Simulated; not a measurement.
## 1T-MgBr2 monolayer in a perpendicular field

What dipole does a perpendicular field induce in the 1T-MgBr2 monolayer, and does the gap follow? A positive field points along +c.

Program: an electronic-structure code. Level of theory: plane-wave DFT, PBE-D3(BJ), built-in PAW. Results are calculated unless marked as measured.

## (1) Starting point

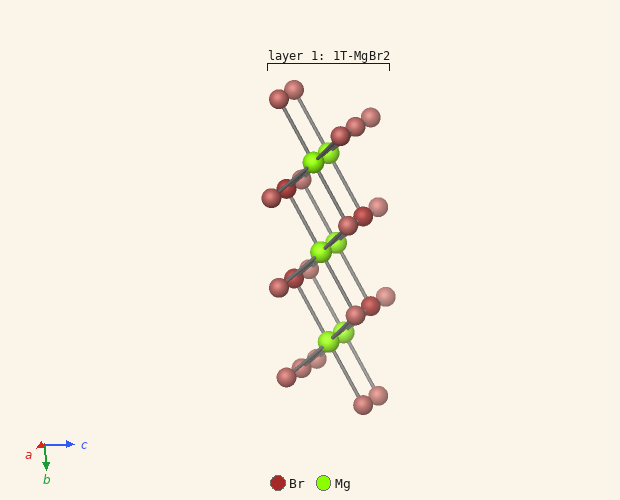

The starting structure, seen from the side, with the c axis across the page (bromine red, magnesium green). 1×2×1 cells are drawn. Some periodic images of atoms are drawn too.

The cell holds 3 atoms: 2 Br and 1 Mg. Its edges and angles: a = 3.880 Å, b = 3.880 Å, c = 35.976 Å, α = 90.0°, β = 90.0°, γ = 120.0°. Vacuum lies along c.

## (2) Relaxation

The starting cell is a guess, so the in-plane lattice and the atoms are relaxed first, with the slab cut off from its images along the normal.

input.yaml

```yaml
crystal:
  lattice:
    - [3.88, 0.0, 0.0]
    - [-1.94, 3.3601785667, 0.0]
    - [0.0, 0.0, 35.9762123633]
  atoms:
    - { symbol: Br, position: [0.6666666667, 0.3333333333, 0.4655854216] }
    - { symbol: Mg, position: [0.0, 0.0, 0.5] }
    - { symbol: Br, position: [0.3333333333, 0.6666666667, 0.5344145784] }
  periodic: [true, true, false]
kpoints:
  mp_grid: { grid: [12, 12, 1] }
hamiltonian:
  xc: pbe
  dispersion: d3bj
scf:
  occupations: { method: fermi_dirac, width: 0.05 }
  convergence: { dr2_threshold: 1.0e-09 }
relax:
  f_tol: 0.004
  max_steps: 90
  cell: {}
output:
  write_potential: true
  write_density: true
  volumetric_format: npy
```

The run is started by

```
dft run input.yaml --threads 2 --pin off --max-ram 3072MiB --backend cpu --events-out ev --progress --plain --runs-dir out
```

Numbers of over 12 decimals in the logs are rounded to 6 here.

Output:

```text
Warning: relax.cell: scf.convergence.dr2_threshold = 1e-9 eV is looser than the 1.92732847507e-10 eV advised for a relaxation that steers and ends on the stress (1e-10 eV for each atom of the cell: 3, times the square of relax.cell.stress_2d_tol = 0.05 N/m over 12.5 Å (the atoms' height at the walk's start and 5 Å past either face), 4.008e-2 GPa, over a crystal's default 0.05). What an SCF threshold leaves in a stress goes as its square root, and in the free energy as the threshold itself, and one threshold admits the most on a small cell: [figures from the program's tests cut] Set scf.convergence.dr2_threshold to 1.92732847507e-10 eV or tighter. [rest of the remark cut]
Engine: dft, x86_64-unknown-linux-gnu
Pseudopotentials: kind: paw
Pseudopotential: Br, paw, valence charge 7, recommended cutoff 420 eV (normal), Br.paw
Pseudopotential: Mg, paw, valence charge 10, recommended cutoff 420 eV (normal), Mg.paw
Functional definition: PBE
  parameter kappa = 0.804
  parameter beta = 0.066725
  exchange = pbe_x(kappa = kappa, mu = beta*pi^2/3)
  correlation = pbe_c(beta = beta)
Crystal: 3 atoms, lattice volume = 469.040 Å³
Basis set: ecut = 420 eV, 9289 PW (Γ), exchange–correlation on 54×54×486 points (8 copies of the dense FFT grid, shifted against one another)
Bands: 16, of which v1, the nominal top of the filled ones, is band 12 counted from 1 (11 counted from 0)
Symmetry: 12 space group operations
Space group: P-3m1 (ITA 164), of the structure as read, at distance tolerance 7.8e-5 Å
k-points: 19 of 144
Non-local potential: Br, projectors of the file, l = 0: 2, l = 1: 2, l = 2: 2
Non-local potential: Mg, projectors of the file, l = 0: 3, l = 1: 2, l = 2: 1
PAW form: soft (Blöchl's): semilocal exchange-correlation on the pseudo side does not see the compensation charge
PAW one-centre angular grid: Br, 110 points (default); XC on 64 Gauss nodes
PAW one-centre angular grid: Mg, 110 points (default); XC on 64 Gauss nodes
Initial density: superposition of atomic densities (neutral atoms: chi_scale 0, normalization atom), corrected by the library's trained network
Initial wavefunctions: pseudopotential atomic-orbital guess
Functional: x = pbe(κ = 0.804, μ = 0.219515), c = pbe(β = 0.066725)
SCF iter   1: F=—  HF=-7494.811456 eV  |F-HF|=—  |Δ(HF+E_count)|=         —  Δρ=2.39e-4  dr2=3.15e-4  ethr=1.77e-3  ⟨swp⟩=16.1  Hψ=3229  notcnv=0
preconditioner: auto → Resta (q_TF=auto, 1.662 Å⁻¹)  ε∞=1.3  [insulator: Δε(μ)=4.982 eV  Ē_g=12.000 eV  σ=0.050 eV  W_gap=1.00  n_scr=18 (ndim 8)  ℏωp=6.9 eV  f_vac=0.816  D(μ)=0.00/eV (n_scr^D=0)  ε∞_Penn≈1.3  vacuum switching on, ρ_ref=1.0e-2 e/Å³]
SCF iter   2: F=—  HF=-7494.813505 eV  |F-HF|=—  |Δ(HF+E_count)|=   2.05e-3  Δρ=1.82e-4  dr2=3.20e-4  ethr=1.31e-6  ⟨swp⟩=4.4  Hψ=1144  notcnv=0
SCF iter   3: F=—  HF=-7494.813557 eV  |F-HF|=—  |Δ(HF+E_count)|=   5.17e-5  Δρ=8.83e-5  dr2=3.36e-5  ethr=1.31e-6  ⟨swp⟩=2.0  Hψ=457  notcnv=0
SCF iter   4: F=—  HF=-7494.813680 eV  |F-HF|=—  |Δ(HF+E_count)|=   1.23e-4  Δρ=2.05e-5  dr2=2.83e-6  ethr=1.40e-7  ⟨swp⟩=3.3  Hψ=671  notcnv=0
SCF iter   5: F=—  HF=-7494.813686 eV  |F-HF|=—  |Δ(HF+E_count)|=   6.45e-6  Δρ=7.18e-6  dr2=4.82e-7  ethr=1.18e-8  ⟨swp⟩=3.1  Hψ=607  notcnv=0
SCF iter   6: F=—  HF=-7494.813769 eV  |F-HF|=—  |Δ(HF+E_count)|=   8.31e-5  Δρ=3.43e-6  dr2=1.63e-7  ethr=2.01e-9  ⟨swp⟩=2.2  Hψ=463  notcnv=0
SCF iter   7: F=—  HF=-7494.813769 eV  |F-HF|=—  |Δ(HF+E_count)|=   4.46e-8  Δρ=1.05e-6  dr2=1.49e-8  ethr=6.78e-10  ⟨swp⟩=2.3  Hψ=454  notcnv=0
SCF iter   8: F=-7494.813769 eV  HF=-7494.813769 eV  |F-HF|=1.18e-10  |Δ(HF+E_count)|=   1.01e-9  Δρ=1.18e-7  dr2=2.80e-10  ethr=4.17e-12  ⟨swp⟩=9.9  Hψ=2522  notcnv=0
SCF 1 converged in 8 iterations: F = -7494.813769 eV  dr2 = 2.80e-10
  greatest PAW one-centre occupation: 1.000 electrons in one spin orbital (limit 2), on the Mg atom at site 1 (counted from 0), in its partial waves of l = 0
relax step   1: F+E_penalty+E_count = -7494.81376922 eV  Δ(F+E_penalty+E_count) = +0.000e0 eV  max|allowed force component| = 1.823e0 eV/Å  Δτ_max = 0.0000 Å  P = +3.295 N/m  Ω = 469.040 Å³  fix = [c, alpha, beta]  reactions: c +0.000 N/m  (8 SCF iters, accepted)
Crystal: 3 atoms, lattice volume = 470.024 Å³
Basis set: ecut = 420 eV, 9313 PW (Γ), exchange–correlation on 54×54×486 points (8 copies of the dense FFT grid, shifted against one another)
Initial density: handed on by an earlier stage of this run
Initial wavefunctions: those handed on with the density
iter 1 solved again at ethr=2.86e-4 eV; its pass at ethr=3.10e-3 eV (dr2=6.86e-2 eV) is discarded
SCF iter   1: F=—  HF=-7495.248218 eV  |F-HF|=—  |Δ(HF+E_count)|=         —  Δρ=2.48e-3  dr2=5.84e-2  ethr=2.86e-4  ⟨swp⟩=2.2  Hψ=2845  notcnv=0
preconditioner: auto → Resta (q_TF=auto, 1.662 Å⁻¹)  ε∞=1.3  [insulator: Δε(μ)=5.007 eV  Ē_g=11.661 eV  σ=0.050 eV  W_gap=1.00  n_scr=18 (ndim 8)  ℏωp=6.9 eV  f_vac=0.806  D(μ)=0.00/eV (n_scr^D=0)  ε∞_Penn≈1.3  vacuum switching on, ρ_ref=9.9e-3 e/Å³]
SCF iter   2: F=—  HF=-7495.233594 eV  |F-HF|=—  |Δ(HF+E_count)|=   1.46e-2  Δρ=1.08e-3  dr2=5.57e-3  ethr=2.43e-4  ⟨swp⟩=3.2  Hψ=540  notcnv=0
SCF iter   3: F=—  HF=-7495.232714 eV  |F-HF|=—  |Δ(HF+E_count)|=   8.80e-4  Δρ=5.13e-4  dr2=1.06e-3  ethr=2.32e-5  ⟨swp⟩=2.6  Hψ=500  notcnv=0
SCF iter   4: F=—  HF=-7495.232720 eV  |F-HF|=—  |Δ(HF+E_count)|=   5.94e-6  Δρ=6.40e-5  dr2=1.57e-5  ethr=4.40e-6  ⟨swp⟩=2.8  Hψ=510  notcnv=0
SCF iter   5: F=—  HF=-7495.232723 eV  |F-HF|=—  |Δ(HF+E_count)|=   2.50e-6  Δρ=1.05e-5  dr2=7.86e-7  ethr=6.52e-8  ⟨swp⟩=3.2  Hψ=639  notcnv=0
SCF iter   6: F=—  HF=-7495.232801 eV  |F-HF|=—  |Δ(HF+E_count)|=   7.83e-5  Δρ=2.58e-6  dr2=2.80e-8  ethr=3.28e-9  ⟨swp⟩=2.5  Hψ=573  notcnv=0
SCF iter   7: F=-7495.232801 eV  HF=-7495.232801 eV  |F-HF|=6.09e-10  |Δ(HF+E_count)|=   1.93e-8  Δρ=5.18e-7  dr2=9.66e-10  ethr=4.17e-12  ⟨swp⟩=10.6  Hψ=2660  notcnv=0
SCF 2 converged in 7 iterations: F = -7495.232801 eV  dr2 = 9.66e-10
relax step   2: F+E_penalty+E_count = -7495.23280106 eV  Δ(F+E_penalty+E_count) = -4.190e-1 eV  max|allowed force component| = 3.786e-1 eV/Å  Δτ_max = 0.1949 Å  P = +0.007 N/m  Ω = 470.024 Å³  energy of the carried Pulay correction = -1.138e-5 eV  fix = [c, alpha, beta]  reactions: c +0.000 N/m  (7 SCF iters, accepted)
Crystal: 3 atoms, lattice volume = 469.086 Å³
iter 1 solved again at ethr=4.75e-5 eV; its pass at ethr=3.10e-3 eV (dr2=1.14e-2 eV) is discarded
SCF iter   1: F=—  HF=-7495.259289 eV  |F-HF|=—  |Δ(HF+E_count)|=         —  Δρ=9.99e-4  dr2=1.11e-2  ethr=4.75e-5  ⟨swp⟩=2.5  Hψ=2551  notcnv=0
preconditioner: auto → Resta (q_TF=auto, 1.662 Å⁻¹)  ε∞=1.4  [insulator: Δε(μ)=4.794 eV  Ē_g=11.512 eV  σ=0.050 eV  W_gap=1.00  n_scr=18 (ndim 8)  ℏωp=6.9 eV  f_vac=0.802  D(μ)=0.00/eV (n_scr^D=0)  ε∞_Penn≈1.4  vacuum switching on, ρ_ref=9.6e-3 e/Å³]
SCF iter   2: F=—  HF=-7495.256467 eV  |F-HF|=—  |Δ(HF+E_count)|=   2.82e-3  Δρ=4.32e-4  dr2=1.09e-3  ethr=4.61e-5  ⟨swp⟩=2.2  Hψ=492  notcnv=0
SCF iter   3: F=—  HF=-7495.256252 eV  |F-HF|=—  |Δ(HF+E_count)|=   2.15e-4  Δρ=2.05e-4  dr2=1.96e-4  ethr=4.53e-6  ⟨swp⟩=2.6  Hψ=471  notcnv=0
SCF iter   4: F=—  HF=-7495.256239 eV  |F-HF|=—  |Δ(HF+E_count)|=   1.25e-5  Δρ=6.01e-5  dr2=1.56e-5  ethr=8.15e-7  ⟨swp⟩=2.4  Hψ=469  notcnv=0
SCF iter   5: F=—  HF=-7495.256224 eV  |F-HF|=—  |Δ(HF+E_count)|=   1.55e-5  Δρ=9.30e-6  dr2=5.76e-7  ethr=6.50e-8  ⟨swp⟩=2.4  Hψ=486  notcnv=0
SCF iter   6: F=—  HF=-7495.256302 eV  |F-HF|=—  |Δ(HF+E_count)|=   7.76e-5  Δρ=1.51e-6  dr2=1.38e-8  ethr=2.40e-9  ⟨swp⟩=2.9  Hψ=596  notcnv=0
SCF iter   7: F=-7495.256302 eV  HF=-7495.256302 eV  |F-HF|=5.00e-11  |Δ(HF+E_count)|=   3.32e-9  Δρ=3.40e-7  dr2=6.09e-10  ethr=4.17e-12  ⟨swp⟩=12.1  Hψ=2336  notcnv=0
SCF 3 converged in 7 iterations: F = -7495.256302 eV  dr2 = 6.09e-10
relax step   3: F+E_penalty+E_count = -7495.25630158 eV  Δ(F+E_penalty+E_count) = -2.350e-2 eV  max|allowed force component| = 6.624e-2 eV/Å  Δτ_max = 0.0751 Å  P = -0.750 N/m  Ω = 469.086 Å³  energy of the carried Pulay correction = -5.319e-7 eV  fix = [c, alpha, beta]  reactions: c -0.000 N/m  (7 SCF iters, accepted)
[...]
relax step   4: F+E_penalty+E_count = -7495.26178934 eV  Δ(F+E_penalty+E_count) = -5.488e-3 eV  max|allowed force component| = 9.779e-3 eV/Å  Δτ_max = 0.0022 Å  P = -0.426 N/m  Ω = 463.944 Å³  energy of the carried Pulay correction = +5.931e-5 eV  fix = [c, alpha, beta]  reactions: c -0.000 N/m  (6 SCF iters, accepted)
[...]
relax step   5: F+E_penalty+E_count = -7495.26493677 eV  Δ(F+E_penalty+E_count) = -3.147e-3 eV  max|allowed force component| = 1.167e-2 eV/Å  Δτ_max = 0.0090 Å  P = +0.020 N/m  Ω = 455.482 Å³  energy of the carried Pulay correction = +1.592e-4 eV  fix = [c, alpha, beta]  reactions: c +0.000 N/m  (6 SCF iters, accepted)
[...]
relax step   6: F+E_penalty+E_count = -7495.26495894 eV  Δ(F+E_penalty+E_count) = -2.217e-5 eV  max|allowed force component| = 1.226e-3 eV/Å  Δτ_max = 0.0017 Å  P = +0.001 N/m  Ω = 455.489 Å³  energy of the carried Pulay correction = +1.592e-4 eV  fix = [c, alpha, beta]  reactions: c +0.000 N/m  (5 SCF iters, accepted)
Initial wavefunctions: pseudopotential atomic-orbital guess (no wavefunctions were taken with the density)
iter 1 solved again at ethr=5.78e-6 eV; its pass at ethr=3.10e-3 eV (dr2=1.39e-3 eV) is discarded
SCF iter   1: F=—  HF=-7495.264734 eV  |F-HF|=—  |Δ(HF+E_count)|=         —  Δρ=6.60e-6  dr2=3.10e-8  ethr=5.78e-6  ⟨swp⟩=3.9  Hψ=4259  notcnv=0
eigensolver tolerance schedule: the retry pair's looser diagonalisation over-reported the residual by 44821.53 of it (diagonalisation noise at an unbounded share of the residual, at the tolerance the schedule requests for it); recorded, not acted on — ethr = c·dr2/N_el stays at c = 1.0e-1
SCF iter   2: F=—  HF=-7495.264798 eV  |F-HF|=—  |Δ(HF+E_count)|=   6.42e-5  Δρ=3.52e-6  dr2=9.25e-9  ethr=1.29e-10  ⟨swp⟩=6.1  Hψ=1162  notcnv=0
SCF iter   3: F=—  HF=-7495.264798 eV  |F-HF|=—  |Δ(HF+E_count)|=   3.19e-8  Δρ=1.45e-6  dr2=1.51e-9  ethr=3.85e-11  ⟨swp⟩=2.6  Hψ=563  notcnv=0
SCF iter   4: F=-7495.264798 eV  HF=-7495.264798 eV  |F-HF|=1.86e-10  |Δ(HF+E_count)|=   7.20e-9  Δρ=1.48e-7  dr2=2.75e-10  ethr=4.17e-12  ⟨swp⟩=16.7  Hψ=2650  notcnv=0
SCF 7 converged in 4 iterations: F = -7495.264798 eV  dr2 = 2.75e-10
relax step   7: F+E_penalty+E_count = -7495.26479809 eV  Δ(F+E_penalty+E_count) = +1.609e-4 eV  max|allowed force component| = 1.268e-3 eV/Å  Δτ_max = 0.0000 Å  P = +0.002 N/m  Ω = 455.489 Å³  fix = [c, alpha, beta]  reactions: c +0.000 N/m  stress off target by 2.08e-3 N/m on what of the cell is left free  SCF on the basis re-selected at this cell (its energy is not comparable with the rows above)  (4 SCF iters)
basis re-selected at this cell: Δ(F+E_penalty+E_count) = +1.609e-4 eV, ΔP = +0.001 N/m vs the last step (what re-selecting the basis moved, of the pressure what is left beyond the Pulay correction that the steps carried, after the strain that the cell walked since its last selection, with what the two solves' SCF thresholds leave and, on support functions, any second-order correction that the steps lacked; it is no m [...]
SCF converged after 4 iterations
Free energy (F): -7495.264798 eV
Harris-Foulkes:  -7495.264798 eV  (|F-HF|=1.86e-10)
Internal energy: -7495.264798 eV  (E = F + TS)
E sigma→0 (E₀):  -7495.264798 eV
Fermi energy:    -4.854859 eV
--- Per-component energies (eV) ---
  E_band       = -639.228697
  E_kinetic    = 343.959538
  E_local      = -33096.050383  (includes V_loc(G=0)·N_el)
  E_nonlocal   = 236.095456
  E_hartree    = 16087.279154
  E_xc         = -558.778425
  E_vxc        = -245.552866  (∫ρ·V_xc dr)
  E_paw        = -4786.202658  (= ΣΔE_a)
  E_vpaw       = -52.239915  (= ΣTr[D̂ρ^β])
  E_aug_tail   = -0.000007  (compensation charges beyond the density's cutoff)
  E_ewald      = 14279.019795
  E_disp       = -0.587269  (pairwise vdW)
  E_smearing   = -0.000000  (= −TS)
  E_closure    = -0.000000  (closes the sum)
  Σ components = -7495.264798   (vs F -7495.264798, Δ=0.00e0)
--- Forces (eV/Å), atoms counted from 1 ---
  atom   1  Br     0.00000000     0.00000000    -0.00126816
  atom   2  Mg     0.00000000    -0.00000000     0.00000000
  atom   3  Br    -0.00000000    -0.00000000     0.00126816
  max |Σ_I F_I| component: 9.25e-18 eV/Å
--- 2D stress c σ (N/m, compression-positive) ---
        0.002079      -0.000000       0.000000
       -0.000000       0.002079      -0.000000
        0.000000      -0.000000       0.000000
  P = ½ c Tr σ = 0.0021 N/m
--- Band table (eV; the first three rows and the last of 19) ---
  k-point 0: bands = [... 8 lower, -7.6441, -7.6441, -7.3297, -7.3297, -2.4810, -1.2654 (-1.2654°), -0.3093, -0.1593]
  k-point 1: bands = [... 8 lower, -7.7167, -7.7130, -7.5493, -7.3513, -2.2086, -0.9853 (-0.9853°), -0.2270, -0.0854]
  k-point 2: bands = [... 8 lower, -8.0574, -7.8798, -7.7219, -7.4233, -1.6220, -0.5087 (-0.5087°), -0.0321, 0.1491]
  k-point 18: bands = [... 8 lower, -9.6797, -9.0811, -7.9967, -7.9967, -0.9502, 0.7611, 0.7611, 2.2523]
  ° read free of the cell's end (the report's vacuum.weakly_bound_levels)
--- Relaxed structure (6 steps of the walk, 6 accepted, 1 SCFs on fresh bases) ---
  F+E_penalty+E_count = -7495.26479809 eV   max|allowed force component| = 1.268e-3 eV/Å   (the final SCF, on the basis selected at the relaxed cell)
  cell:  # Å, volume = 455.4885 Å³
    - [3.823540, 0, 0]
    - [-1.911770, 3.311283, 0]
    - [0, 0, 35.9762123633]
  atoms:
    - { symbol: Br, position: [0.666667, 0.333333, 0.457844] }
    - { symbol: Mg, position: [0, 0, 0.5] }
    - { symbol: Br, position: [0.333333, 0.666667, 0.542156] }
```

Elapsed: 25 s, on 2 threads of Intel Xeon at 2.60GHz (Ice Lake), shared host; peak memory 0.69 GiB.

Relaxation path:

```
step  energy less that of the first step (eV)  largest force component (eV/Å)  volume (Å³)
   1                                   0.0000                          1.8227       469.04
   2                                  -0.4190                          0.3786       470.02
   3                                  -0.4425                          0.0662       469.09
   4                                  -0.4480                          0.0098       463.94
   5                                  -0.4512                          0.0117       455.48
   6                                  -0.4512                          0.0012       455.49
  7*                                  -0.4510                          0.0013       455.49
```

Relaxation steps marked * repeat the geometry before them on a plane-wave basis chosen anew for their cell, so energy and pressure can jump there.

The run keeps the 12 symmetry operations that it works with, so distortions that break them were not tested.

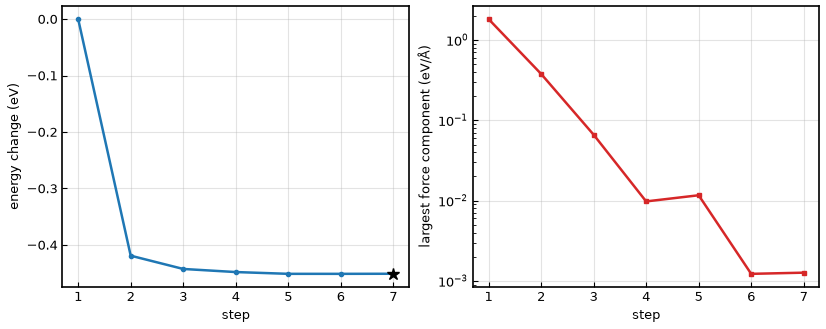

Energy and largest force along the relaxation. Stars mark steps on a basis chosen anew.

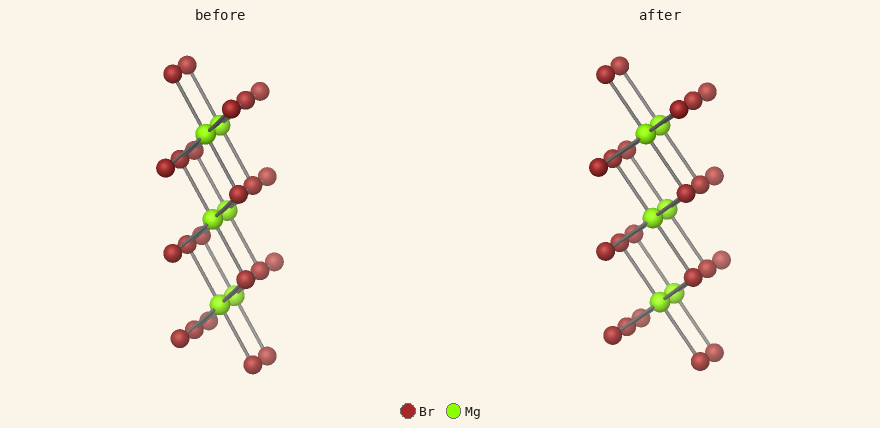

The structure before and after the relaxation, drawn at the same scale.

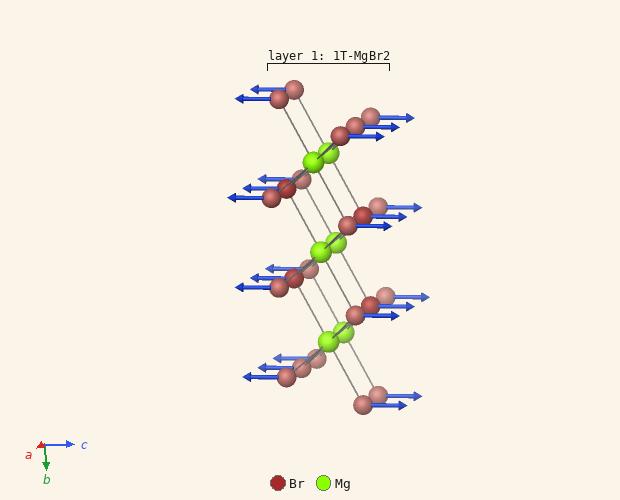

Displacements in the relaxation, exaggerated, measured against the changing cell; the longest in the cell stands for 0.28 Å. 1×2×1 cells are drawn. Some periodic images of atoms are drawn too.

```
cell as run  before  after  change
      a (Å)   3.880  3.824  -1.5 %
      b (Å)   3.880  3.824  -1.5 %
```

The atoms that moved most (Å, along periodic axes as changes of fractional coordinates times the final cell, across vacuum about the mean position):

```
atom     dx     dy      dz  length
 Br1  0.000  0.000  -0.279   0.279
 Br3  0.000  0.000   0.279   0.279
```

Final coordinates:

```xyz
3
Lattice="3.8235 0.0000 0.0000 -1.9118 3.3113 0.0000 0.0000 0.0000 35.9762" Properties=species:S:1:pos:R:3
Br    1.9118    1.1038   16.4715
Mg    0.0000    0.0000   17.9881
Br    0.0000    2.2075   19.5047
```

This step gave:

```yaml
gap_on_the_k_mesh: 4.849 eV
```

The lattice constant a goes from 3.880 to 3.824 Å.

(Part 1 of 2 ends here.)

[Logs are printed without paths, hosts, clocks, repeated set-up lines and the standing remarks that a program may print on its own settings, such as how far it seeks lower states.]

[Hosts, paths, dates, database ids (printed as entryN), source tags and the programs' standing remarks are cut or masked in the printed files.]

[Maps of the electrostatic potential energy from the program leave out the sawtooth potential of an applied field or a dipole correction, so their vacuum need not be flat; planar profiles and work functions include it.]
